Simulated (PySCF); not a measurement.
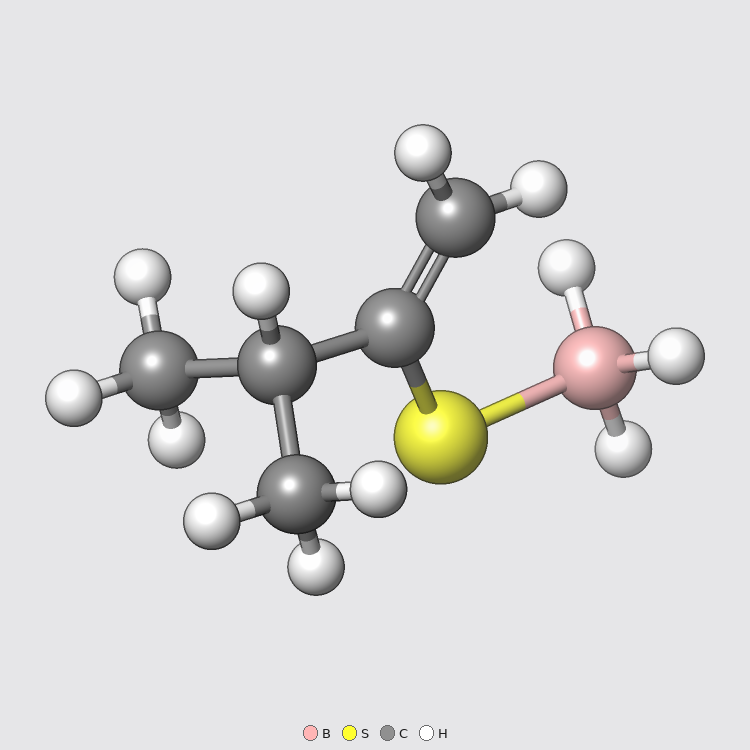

A ball-and-stick model of a molecule. Multiple sticks mark multiple bonds (one Kekulé form).

Charge −1, singlet. The geometry was computed by an optimisation with GFN2-xTB. No frequency run is at hand to confirm it as a minimum.

Give the formula.

C₅H₁₂BS⁻, 19 atoms: 5 carbon, 12 hydrogen, 1 boron and 1 sulfur.

Count the bonded pairs by element.

9 C–H, 4 C–C, 3 B–H, 1 B–S, 1 C–S.

Give a SMILES string for it.

[BH3-]SC(=C)C(C)C

Describe its rings.

It has no ring.

The parts below concern this one geometry. Atoms keep their numbers from picture to picture.

**Geometry**

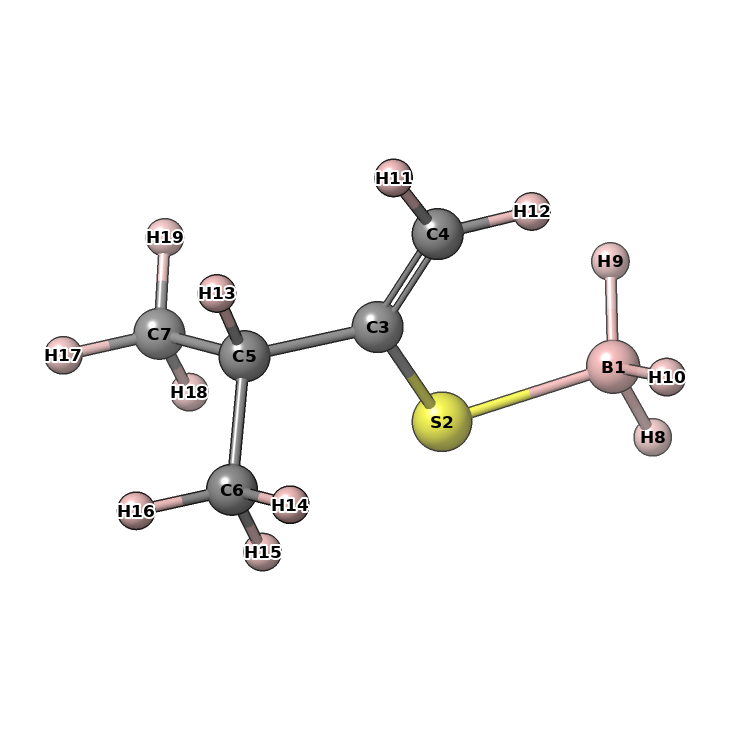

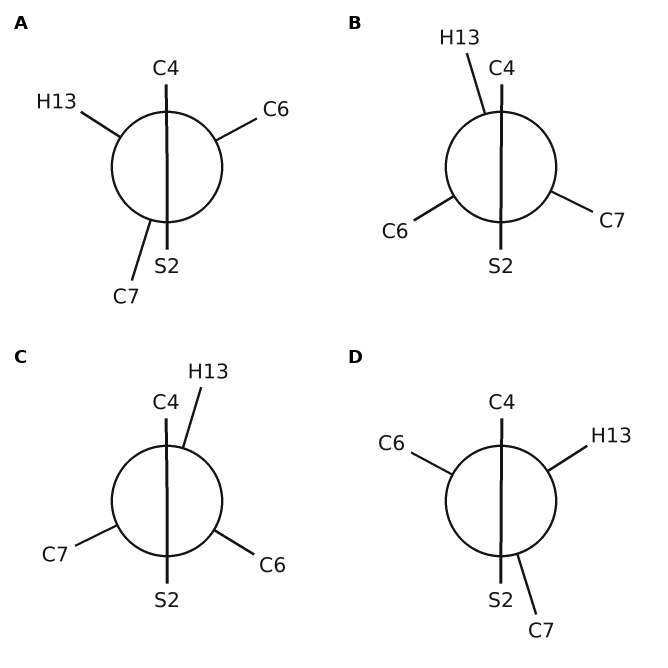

Atoms fade into the background with distance from the viewer. Bonds that would overlap in a projection are set slightly apart. No frequency run is at hand to confirm it as a minimum.

Which Newman projection shows the view along C3–C5, with C3 in front?

B. The torsion angle S2–C3–C5–C6 is 58°, synclinal (gauche).

**Charges**

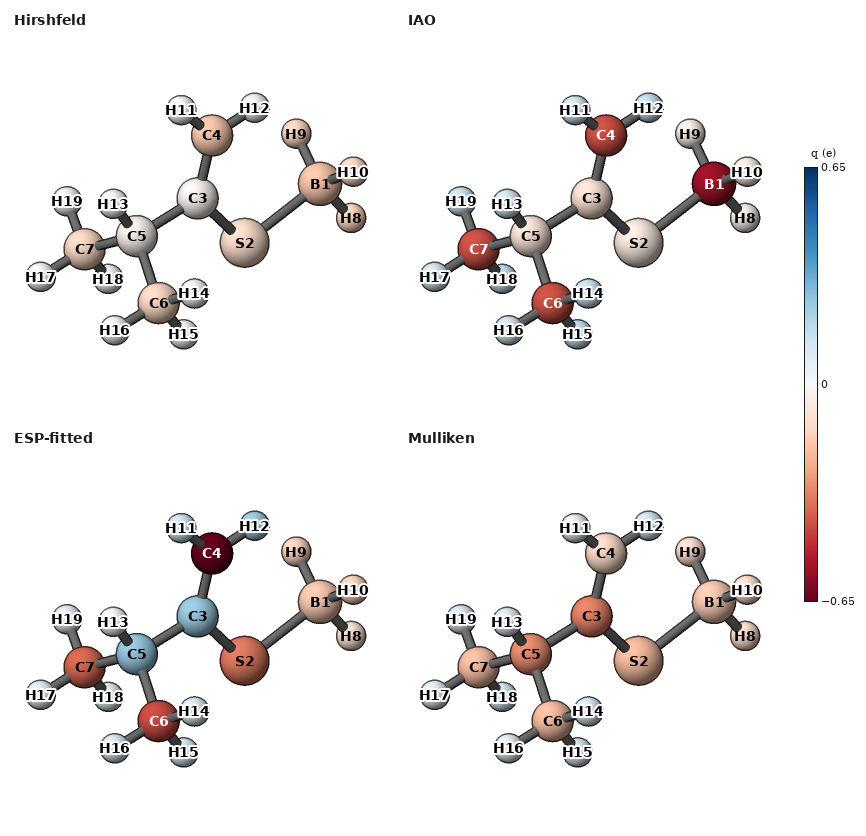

Atomic charges of one calculation by 4 schemes, on one colour scale. No frequency run is at hand to confirm it as a minimum. Computed with PBE0/pcSseg-1 (PySCF 2.14.0).

On which atom do the schemes disagree most?

On C3 (from −0.32 to 0.24 e).

List the charges (e), one line for each set of equivalent atoms. Atoms whose distances differ by more than 0.02 Å in this geometry are listed apart.

```tsv
atom	Hirshfeld	IAO	ESP-fitted	Mulliken
B1	−0.18	−0.55	−0.17	−0.16
S2	−0.12	−0.06	−0.34	−0.20
C3	−0.02	−0.09	0.24	−0.32
C4	−0.18	−0.41	−0.65	−0.13
C5	−0.03	−0.08	0.24	−0.30
C6	−0.13	−0.41	−0.43	−0.20
C7	−0.13	−0.41	−0.37	−0.19
H8	−0.13	−0.03	−0.10	−0.10
H9	−0.14	−0.04	−0.14	−0.11
H10	−0.13	−0.04	−0.14	−0.11
H11	0.01	0.11	0.13	0.05
H12	0.02	0.15	0.23	0.12
H13	0.02	0.11	0.00	0.08
H14	0.03	0.13	0.08	0.10
H15	0.02	0.15	0.09	0.12
H16	0.02	0.11	0.09	0.07
H17	0.02	0.11	0.07	0.07
H18	0.02	0.15	0.08	0.11
H19	0.03	0.13	0.07	0.10
```

**Electronic properties**

No frequency run is at hand to confirm it as a minimum. Method: CAM-B3LYP/def2-SVPD, gas phase (PySCF 2.14.0).

What does the calculation give?

- HOMO energy (Kohn–Sham orbital): −2.37 eV
- mean static polarisability: 113.5 bohr³

**NMR shielding**

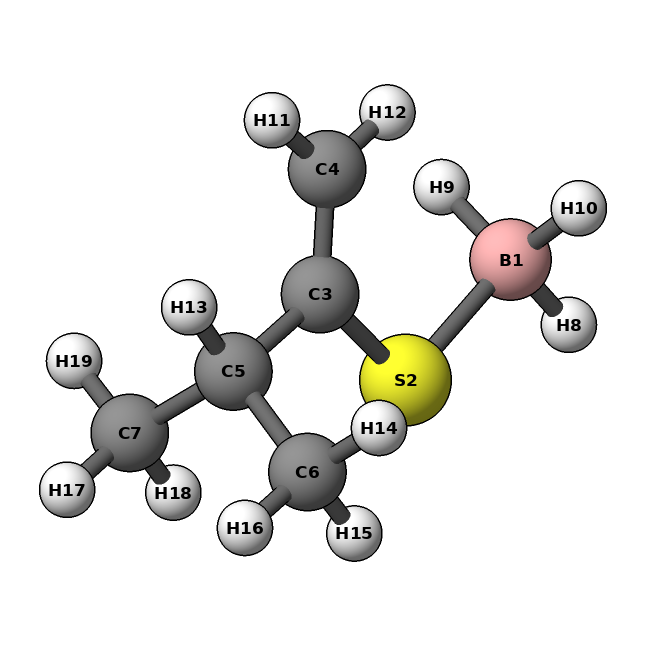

No frequency run is at hand to confirm it as a minimum. Method: GIAO PBE0/pcSseg-1 NMR shielding, non-relativistic, gas phase (PySCF 2.14.0). Principal shieldings σ11 ≤ σ22 ≤ σ33, span Ω = σ33 − σ11, skew κ = 3(σiso − σ22)/Ω.

Give the shielding tensors of the B atoms.

```csv
atom,σ11,σ22,σ33,σiso,Ω,κ
B1,122.2,130.6,152.4,135.0,30.2,0.44
```

Shieldings and span in ppm.

Mulliken values depend strongly on the basis set and can even reverse the polarity of a bond. The geometry is semi-empirical. Around B such bond lengths and angles can be off by a tenth of an ångström or more and by several degrees, and values that hang on the shape move with them.

Wall times with 19 atoms in the input: PBE0/pcSseg-1 NMR shielding, 47 s; TDDFT CAM-B3LYP/def2-SVPD, 98 s. They ran on one thread of Intel Xeon at 2.7 GHz. This isn't a like-for-like benchmark. The hosts were shared, so the times are rough.
